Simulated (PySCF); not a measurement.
# CH₃P (CH2PH): what the fields show

```xyz
5

C    -0.3840    0.0567   -0.2334
P     1.0390   -0.7580    0.0614
H    -0.4652    1.0463   -0.6946
H    -1.3342   -0.4131    0.0457
H     1.9378    0.2334   -0.4601
```

Geometry: PBE0-D3(BJ)/def2-SVP.

The calculation used wB97X-D/def2-SVPD, SCF density, gas phase in PySCF 2.14.0.

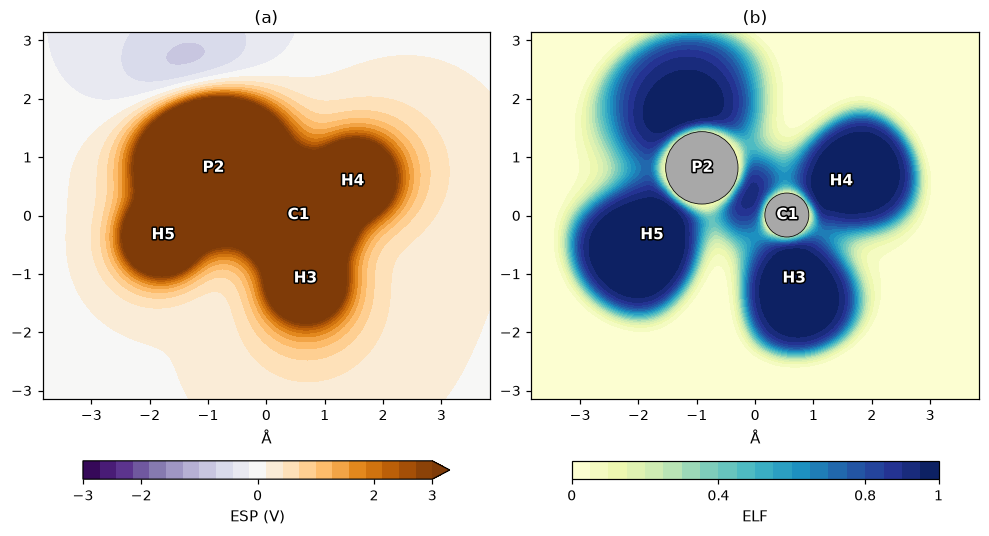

Figure 1. (a) electrostatic potential; (b) ELF on the molecular plane. Grey discs cover the atomic cores in the ELF map.

Read the bonding off the picture.

Answer. The section cuts through C, P and H sites.
C–P (1.67 Å): the ELF peaks at about 0.90 between the atoms; localised, covalent bonding.
C–H (1.09 Å): the ELF climbs to about 1 towards the hydrogen, as it does in any bond to H; an ordinary covalent bond to hydrogen.
P–H (1.44 Å): the ELF climbs to about 1 towards the hydrogen.
The ELF also peaks beside P2, away from the bonds: lone-pair regions.
In this plane, outside the dense part of the molecule, the potential is most negative (−0.8 V) near P2.

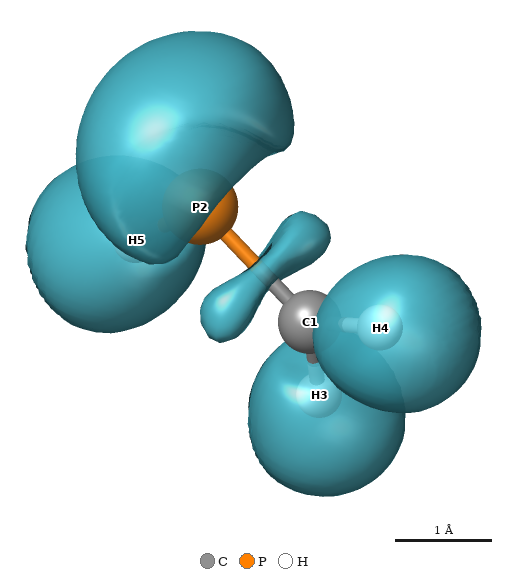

Figure 2. Isosurface of the electron localisation function at 0.85 (cyan), seen at an oblique angle. Only the valence region is drawn (cores and ρ < 0.01 e/Å³ removed).

Identify the bonds, lone pairs and shells in this picture.

Answer. The ELF exceeds this value in one region between bonded C–P atoms (shared pairs), three regions around hydrogen nuclei and one lobe on P, pointing away from the bonds (lone pairs).

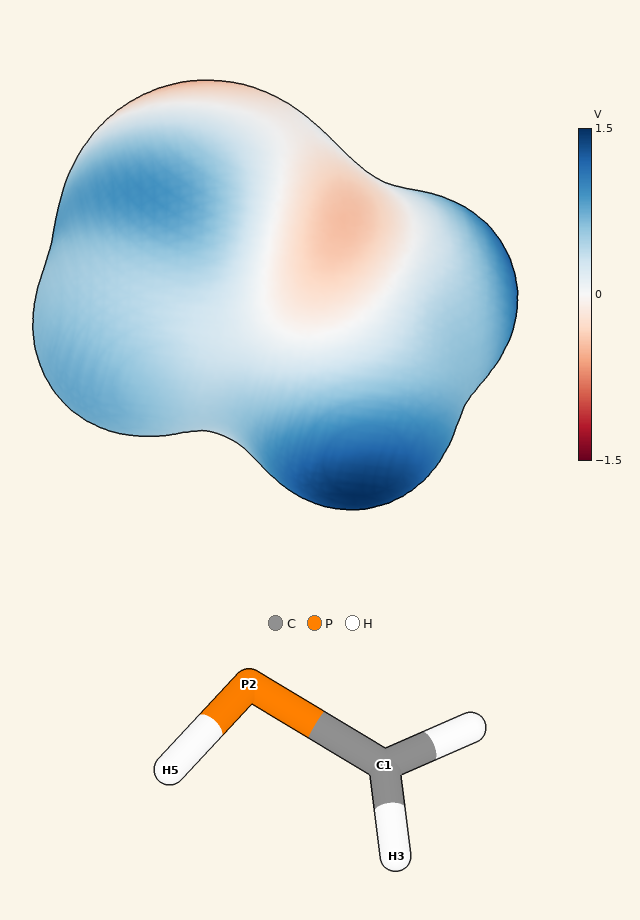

Figure 3. The molecular electrostatic potential painted on the density surface at 0.004 e/bohr³, seen at a tilt; red is negative and blue positive. The bare structure is drawn below in the same view.

Where is the surface potential most negative and most positive?

Answer. The most negative region (about −0.7 V) lies over P2, the most positive (about +1.5 V) over H3 and H4.

The TDDFT wB97X-D/def2-SVPD run behind this (5 atoms in its input) needed 5.7 s on one thread of Arm Neoverse V1, with a peak memory of 0.33 GiB. The host was shared with other jobs, which can slow a run.
